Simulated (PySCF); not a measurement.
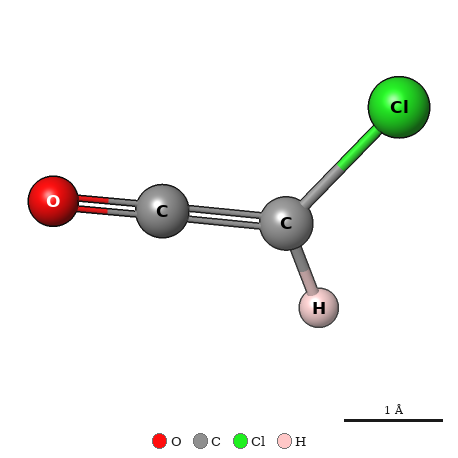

Depth is shown by fading: the farther an atom, the more it takes the colour of the background. The geometry was computed by an optimisation with PBE0-D3(BJ)/def2-SVP. No frequency run is at hand to confirm it as a minimum. Masses are those of the most abundant isotopes; constants are for the rigid equilibrium geometry.

What kind of rotor is it, and what are its rotational constants in MHz?

Answer. An asymmetric top (Cs): A = 37354, B = 2972, C = 2753 MHz. Ray's parameter κ is −0.99, close to the prolate limit.

Timing: the PBE0-D3(BJ)/def2-SVP geometry optimisation behind this (5 atoms in its input) took 7.4 s of wall time on one thread (processor not recorded).
